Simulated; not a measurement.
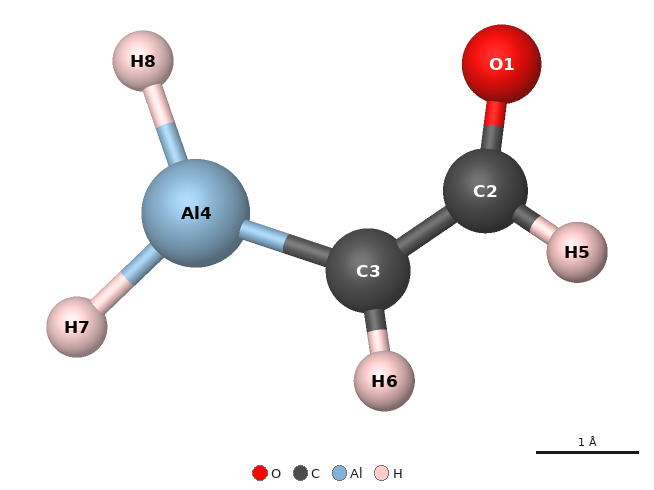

The view is orthographic, and the bar gives the scale. The species has charge −1 and is a spin singlet. The computed structure is the end point of a PBE-D4/def2-SVPD optimisation. No frequency run is at hand to confirm it as a minimum.

Give an XYZ file in the frame of the picture: x to the right, y up, z towards the viewer, origin at the mean of the atomic positions.

```xyz
8
C2H4AlO
O    1.57   1.53   0.32
C    1.42   0.29   0.42
C    0.26  -0.50   0.15
Al  -1.43   0.07  -0.47
H    2.32  -0.32   0.78
H    0.42  -1.58   0.33
H   -2.60  -1.05  -0.71
H   -1.95   1.56  -0.81
```

Run time: the calculation behind this (8 atoms in its input) took 32 s (wall time) on 2 threads of Arm Neoverse V2. The host was shared, and the program was a development build.
